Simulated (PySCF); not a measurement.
# C₂HF₂Si (charge +1): geometry relaxation (part 1 of 3)

- system: C₂HF₂Si, charge +1
- method: HF/6-31G*, RHF (PySCF 2.14.0)

The atoms were displaced at random from an optimised geometry. The geometry is that of the parent species in another charge or spin state. Figures and captions count atoms from 1; the log counts them from 0 in places.

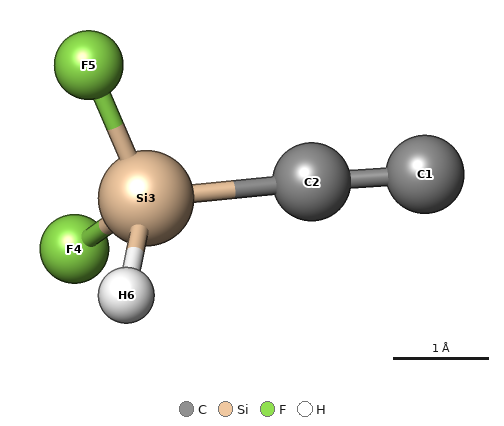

**Figure 1.** The starting structure (ball-and-stick view, seen at a tilt; atoms are numbered from 1 in the order of the input).

Summary

```csv
quantity,value
outcome,converged
total energy,−563.668194 hartree
basis functions,76
HOMO,−19.63 eV
LUMO,−9.47 eV
zero-point energy,0.022675 hartree
"wavenumbers, lowest and highest",97 and 2620 cm⁻¹
hardware,"1 thread of Arm Neoverse V2, 112 GiB of memory available, shared host"
wall time,2 min
peak memory,0.17 GiB
```

Remarks

Further notes kept with the run: dipole of an ion depends on the origin.

Input file (run.py)
```python
from pyscf import gto, symm
from pyscf.hessian import thermo
from pyscf.geomopt.geometric_solver import kernel as optimise

molecule = gto.M(
    atom='''
C      1.598279    -3.904794     2.004043
C      0.823165    -2.048669     0.928241
Si    -0.242962     0.892966    -0.407102
F     -2.813865     0.236609    -2.039929
F      1.798093     1.953608    -2.284826
H     -0.976790     2.696543     1.560150
''',
    charge=1,
    max_memory=1860,
    spin=0,
    unit='bohr',
    verbose=3,
    basis='6-31g*',
)

mf = molecule.RHF()
mf.conv_tol = 1e-10
mf = mf.newton()
converged, mol_eq = optimise(mf, maxsteps=80)
print('converged:', converged)
print(mol_eq.tostring())

mf.reset(mol_eq)
molecule = mol_eq
mf.kernel()
e_final = mf.e_tot
print(f'total energy: {e_final:.8f} hartree')
hess = mf.Hessian().kernel()
modes = thermo.harmonic_analysis(molecule, hess)
thermo.dump_normal_mode(molecule, modes)
symm.geom.TOLERANCE = 1e-3  # for the symmetry number
th = thermo.thermo(mf, modes['freq_au'], 298.15, 101325)
thermo.dump_thermo(molecule, th)
```

Launch command:
```bash
OMP_NUM_THREADS=1 python run.py
```

The program's output
```
#|     Arguments passed to driver run_optimizer():      |#
customengine              <pyscf.geomopt.geometric_solver.PySCFEngine object>
maxiter                   80
----------------------------------------------------------
Custom engine selected.
Bonds will be generated from interatomic distances less than 1.20 times sum of covalent radii
18 internal coordinates being used (instead of 18 Cartesians)
Internal coordinate system (atoms numbered from 1):
Distance 1-2
Distance 2-3
Distance 3-4
Distance 3-5
Distance 3-6
Angle 2-3-4
Angle 2-3-5
Angle 2-3-6
Angle 4-3-5
Angle 4-3-6
Angle 5-3-6
LinearAngleX 1-2-3
LinearAngleY 1-2-3
Translation-X 1-6
Translation-Y 1-6
Translation-Z 1-6
Rotation-A 1-6
Rotation-B 1-6
Rotation-C 1-6
<class 'geometric.internal.Distance'> : 5
<class 'geometric.internal.Angle'> : 6
<class 'geometric.internal.LinearAngle'> : 2
<class 'geometric.internal.TranslationX'> : 1
<class 'geometric.internal.TranslationY'> : 1
<class 'geometric.internal.TranslationZ'> : 1
<class 'geometric.internal.RotationA'> : 1
<class 'geometric.internal.RotationB'> : 1
<class 'geometric.internal.RotationC'> : 1
> ===== Optimization Info: ====
> Job type: Energy minimization
> Maximum number of optimization cycles: 80
> Initial / maximum trust radius (Angstrom): 0.100 / 0.300
> Convergence Criteria:
> Will converge when all 5 criteria are reached:
>  |Delta-E| < 1.00e-06
>  RMS-Grad  < 3.00e-04
>  Max-Grad  < 4.50e-04
>  RMS-Disp  < 1.20e-03
>  Max-Disp  < 1.80e-03
> === End Optimization Info ===

Geometry optimization cycle 1
Cartesian coordinates (Angstrom)
 Atom        New coordinates             dX        dY        dZ
   C   0.845773  -2.066328   1.060494    0.000000  0.000000  0.000000
   C   0.435600  -1.084109   0.491204    0.000000  0.000000 -0.000000
  Si  -0.128570   0.472537  -0.215429    0.000000  0.000000  0.000000
   F  -1.489033   0.125208  -1.079484    0.000000  0.000000  0.000000
   F   0.951510   1.033805  -1.209078    0.000000  0.000000  0.000000
   H  -0.516895   1.426949   0.825596    0.000000  0.000000  0.000000
converged SCF energy = -563.609144873454
--------------- SecondOrderRHF_Scanner gradients ---------------
         x                y                z
0 C    -0.0915362575     0.2220568255    -0.1297433780
1 C     0.0721298668    -0.1720112000     0.1074888949
2 Si     0.0819145261    -0.0769364718     0.0770994774
3 F    -0.0562542659    -0.0005472511    -0.0339237656
4 F     0.0042659718     0.0153943391    -0.0142408800
5 H    -0.0105198414     0.0120437583    -0.0066803488
----------------------------------------------
cycle 1: E = -563.609144873  dE = -563.609  norm(grad) = 0.380149
Step    0 : Gradient = 1.552e-01/2.730e-01 (rms/max) Energy = -563.6091448735
Hessian Eigenvalues: 5.00000e-02 5.00000e-02 5.00000e-02 ... 4.28525e-01 5.71976e-01 1.01336e+00

Geometry optimization cycle 2
Cartesian coordinates (Angstrom)
 Atom        New coordinates             dX        dY        dZ
   C   0.877614  -2.149898   1.128167    0.031841 -0.083570  0.067673
   C   0.416489  -1.062095   0.475785   -0.019111  0.022014 -0.015419
  Si  -0.209488   0.584350  -0.283210   -0.080918  0.111813 -0.067781
   F  -1.456608   0.101018  -1.103946    0.032425 -0.024190 -0.024462
   F   0.942735   1.033199  -1.226294   -0.008774 -0.000606 -0.017217
   H  -0.472357   1.401488   0.882801    0.044538 -0.025461  0.057205
converged SCF energy = -563.665418537279
--------------- SecondOrderRHF_Scanner gradients ---------------
         x                y                z
0 C    -0.0033677114     0.0097993432    -0.0043373315
1 C    -0.0026715249     0.0042658401    -0.0035751046
2 Si     0.0167947932    -0.0117431257     0.0191897037
3 F    -0.0112762294    -0.0038206857    -0.0080917067
4 F     0.0021160186     0.0007128460    -0.0037856698
5 H    -0.0015953461     0.0007857820     0.0006001089
----------------------------------------------
cycle 2: E = -563.665418537  dE = -0.0562737  norm(grad) = 0.0343886
Step    1 : Displace = 8.739e-02/1.538e-01 (rms/max) Trust = 1.000e-01 (=) Grad = 1.404e-02/2.808e-02 (rms/max) E (change) = -563.6654185373 (-5.627e-02) Quality = 1.017
Hessian Eigenvalues: 5.00000e-02 5.00000e-02 5.00000e-02 ... 4.15991e-01 5.71010e-01 1.02395e+00

Geometry optimization cycle 3
Cartesian coordinates (Angstrom)
 Atom        New coordinates             dX        dY        dZ
   C   0.883945  -2.175000   1.136451    0.006331 -0.025102  0.008284
   C   0.422515  -1.074663   0.488680    0.006026 -0.012569  0.012895
  Si  -0.223232   0.597843  -0.297387   -0.013744  0.013493 -0.014176
   F  -1.452164   0.106422  -1.101844    0.004444  0.005404  0.002101
   F   0.936032   1.045708  -1.225072   -0.006703  0.012508  0.001222
   H  -0.468712   1.407753   0.872475    0.003645  0.006265 -0.010326
converged SCF energy = -563.666794140505
--------------- SecondOrderRHF_Scanner gradients ---------------
         x                y                z
0 C    -0.0001296750     0.0017085353     0.0001650453
1 C    -0.0023944696     0.0039828918    -0.0032807131
2 Si     0.0006407817    -0.0065760811     0.0032404258
3 F     0.0020204828     0.0011653247     0.0008714788
4 F     0.0001183195     0.0000834587    -0.0009536388
5 H    -0.0002554395    -0.0003641294    -0.0000425980
----------------------------------------------
cycle 3: E = -563.666794141  dE = -0.0013756  norm(grad) = 0.00983915
Step    2 : Displace = 1.865e-02/2.716e-02 (rms/max) Trust = 1.414e-01 (+) Grad = 4.017e-03/7.359e-03 (rms/max) E (change) = -563.6667941405 (-1.376e-03) Quality = 1.229
Hessian Eigenvalues: 4.99993e-02 5.00000e-02 5.00000e-02 ... 4.91328e-01 5.71138e-01 1.02679e+00

Geometry optimization cycle 4
Cartesian coordinates (Angstrom)
 Atom        New coordinates             dX        dY        dZ
   C   0.886610  -2.194015   1.134871    0.002665 -0.019015 -0.001580
   C   0.429037  -1.082003   0.499194    0.006522 -0.007340  0.010514
  Si  -0.228042   0.606953  -0.301816   -0.004810  0.009110 -0.004429
   F  -1.456028   0.102779  -1.101862   -0.003864 -0.003643 -0.000017
   F   0.935983   1.052051  -1.222459   -0.000049  0.006343  0.002613
   H  -0.469175   1.422297   0.865373   -0.000463  0.014544 -0.007102
converged SCF energy = -563.667041725588
--------------- SecondOrderRHF_Scanner gradients ---------------
         x                y                z
0 C     0.0007913807    -0.0008259432     0.0013717027
1 C    -0.0010155318     0.0022594294    -0.0017178880
2 Si    -0.0002733012    -0.0023164369    -0.0003387355
3 F     0.0004267206     0.0010460557     0.0000631646
4 F    -0.0001008397     0.0000423898     0.0000729109
5 H     0.0001715715    -0.0002054948     0.0005488454
----------------------------------------------
cycle 4: E = -563.667041726  dE = -0.000247585  norm(grad) = 0.00441625
Step    3 : Displace = 1.317e-02/1.911e-02 (rms/max) Trust = 2.000e-01 (+) Grad = 1.803e-03/3.015e-03 (rms/max) E (change) = -563.6670417256 (-2.476e-04) Quality = 1.254
Hessian Eigenvalues: 4.99946e-02 5.00000e-02 5.00000e-02 ... 4.84489e-01 5.72034e-01 1.04913e+00

Geometry optimization cycle 5
Cartesian coordinates (Angstrom)
 Atom        New coordinates             dX        dY        dZ
   C   0.882448  -2.209556   1.123904   -0.004162 -0.015541 -0.010967
   C   0.432554  -1.084394   0.505995    0.003517 -0.002391  0.006801
  Si  -0.227920   0.615574  -0.299475    0.000122  0.008620  0.002341
   F  -1.451174   0.088900  -1.093236    0.004854 -0.013879  0.008626
   F   0.936703   1.055543  -1.221050    0.000720  0.003492  0.001408
   H  -0.474226   1.441996   0.857165   -0.005051  0.019698 -0.008208
converged SCF energy = -563.667168996882
--------------- SecondOrderRHF_Scanner gradients ---------------
         x                y                z
0 C     0.0008048418    -0.0009150366     0.0013819834
1 C     0.0002209767     0.0008950413    -0.0002217854
2 Si    -0.0010813554    -0.0006722121    -0.0014607726
3 F     0.0000938070     0.0017177109    -0.0004881746
4 F    -0.0002162939    -0.0002646896    -0.0000967031
5 H     0.0001780239    -0.0007608139     0.0008854523
----------------------------------------------
cycle 5: E = -563.667168997  dE = -0.000127271  norm(grad) = 0.00357317
Step    4 : Displace = 1.477e-02/2.212e-02 (rms/max) Trust = 2.828e-01 (+) Grad = 1.459e-03/1.938e-03 (rms/max) E (change) = -563.6671689969 (-1.273e-04) Quality = 1.984
Eigenvalues below 1.0000e-05 (-7.6353e+00) - returning guess
Hessian Eigenvalues: 5.00000e-02 5.00000e-02 5.00000e-02 ... 5.29157e-01 6.22669e-01 6.23939e-01

Geometry optimization cycle 6
Cartesian coordinates (Angstrom)
 Atom        New coordinates             dX        dY        dZ
   C   0.874259  -2.215851   1.109790   -0.008189 -0.006295 -0.014114
   C   0.431196  -1.082728   0.505270   -0.001358  0.001666 -0.000725
  Si  -0.224366   0.619107  -0.293402    0.003555  0.003533  0.006073
   F  -1.442495   0.069413  -1.080080    0.008679 -0.019487  0.013156
   F   0.938588   1.057596  -1.218043    0.001885  0.002053  0.003008
   H  -0.478797   1.460526   0.849767   -0.004571  0.018530 -0.007398
converged SCF energy = -563.667373865757
--------------- SecondOrderRHF_Scanner gradients ---------------
         x                y                z
0 C     0.0002480111     0.0008379072     0.0006574455
1 C     0.0004153529     0.0000279499     0.0005342742
2 Si    -0.0010182875    -0.0019039228    -0.0010258889
3 F     0.0005605477     0.0022217997    -0.0007891959
4 F    -0.0004533610    -0.0001709861    -0.0006590054
5 H     0.0002477368    -0.0010127480     0.0012823705
----------------------------------------------
cycle 6: E = -563.667373866  dE = -0.000204869  norm(grad) = 0.00407957
Step    5 : Displace = 1.547e-02/2.530e-02 (rms/max) Trust = 3.000e-01 (+) Grad = 1.665e-03/2.424e-03 (rms/max) E (change) = -563.6673738658 (-2.049e-04) Quality = 2.265
Eigenvalues below 1.0000e-05 (-8.8981e-02) - returning guess
Hessian Eigenvalues: 5.00000e-02 5.00000e-02 5.00000e-02 ... 5.29025e-01 6.21396e-01 6.25098e-01

Geometry optimization cycle 7
Cartesian coordinates (Angstrom)
 Atom        New coordinates             dX        dY        dZ
   C   0.866637  -2.226816   1.092632   -0.007622 -0.010965 -0.017158
   C   0.430751  -1.082063   0.504290   -0.000445  0.000664 -0.000981
  Si  -0.221364   0.624780  -0.286855    0.003002  0.005674  0.006547
   F  -1.434311   0.046785  -1.062571    0.008184 -0.022627  0.017510
   F   0.942880   1.059179  -1.211797    0.004291  0.001583  0.006246
   H  -0.486207   1.486197   0.837604   -0.007410  0.025672 -0.012163
converged SCF energy = -563.667661811325
--------------- SecondOrderRHF_Scanner gradients ---------------
         x                y                z
0 C     0.0004616192     0.0006234016     0.0009487567
1 C    -0.0002338907    -0.0000662302     0.0001336585
2 Si    -0.0009268134    -0.0016388543    -0.0005944848
3 F     0.0008610944     0.0018899565    -0.0008437356
4 F    -0.0006293668     0.0001102882    -0.0008096129
5 H     0.0004673574    -0.0009185619     0.0011654180
----------------------------------------------
cycle 7: E = -563.667661811  dE = -0.000287946  norm(grad) = 0.00373985
Step    6 : Displace = 1.985e-02/3.000e-02 (rms/max) Trust = 3.000e-01 (=) Grad = 1.527e-03/2.242e-03 (rms/max) E (change) = -563.6676618113 (-2.879e-04) Quality = 1.992
Hessian Eigenvalues: 1.00679e-02 5.00000e-02 5.00000e-02 ... 5.38141e-01 6.21588e-01 6.25249e-01

Geometry optimization cycle 8
Cartesian coordinates (Angstrom)
 Atom        New coordinates             dX        dY        dZ
   C   0.749419  -2.345183   0.811557   -0.117218 -0.118366 -0.281075
   C   0.437337  -1.059885   0.494449    0.006586  0.022179 -0.009841
  Si  -0.181806   0.700941  -0.198100    0.039558  0.076161  0.088755
   F  -1.310271  -0.239006  -0.734526    0.124040 -0.285791  0.328045
   F   1.034291   1.048168  -1.091974    0.091411 -0.011011  0.119823
   H  -0.630584   1.803026   0.591897   -0.144377  0.316829 -0.245708
converged SCF energy = -563.659461165516
--------------- SecondOrderRHF_Scanner gradients ---------------
         x                y                z
0 C     0.0028046427    -0.0027435711     0.0020938631
1 C    -0.0055097945    -0.0088924920    -0.0119178833
2 Si    -0.0131557379     0.0171482889    -0.0009479005
3 F     0.0111696785    -0.0029647270     0.0136386705
4 F     0.0038572709    -0.0021082977     0.0058672655
5 H     0.0008339403    -0.0004392012    -0.0087340153
----------------------------------------------
cycle 8: E = -563.659461166  dE = 0.00820065  norm(grad) = 0.034493
Step    7 : Displace = 2.977e-01/4.546e-01 (rms/max) Trust = 3.000e-01 (=) Grad = 1.408e-02/2.163e-02 (rms/max) E (change) = -563.6594611655 (+8.201e-03) Quality = -3.270
Rejecting step - quality is lower than -1.0
Hessian Eigenvalues: 1.00679e-02 5.00000e-02 5.00000e-02 ... 5.38141e-01 6.21588e-01 6.25249e-01

Geometry optimization cycle 9
Cartesian coordinates (Angstrom)
 Atom        New coordinates             dX        dY        dZ
   C   0.811391  -2.293946   0.954963    0.061972  0.051237  0.143406
   C   0.434377  -1.069712   0.499621   -0.002960 -0.009828  0.005172
  Si  -0.201884   0.664720  -0.242547   -0.020078 -0.036222 -0.044446
   F  -1.378623  -0.103400  -0.914733   -0.068351  0.135606 -0.180206
   F   0.987818   1.052817  -1.155253   -0.046473  0.004649 -0.063280
   H  -0.554694   1.657584   0.731252    0.075890 -0.145442  0.139355
converged SCF energy = -563.666804825192
```
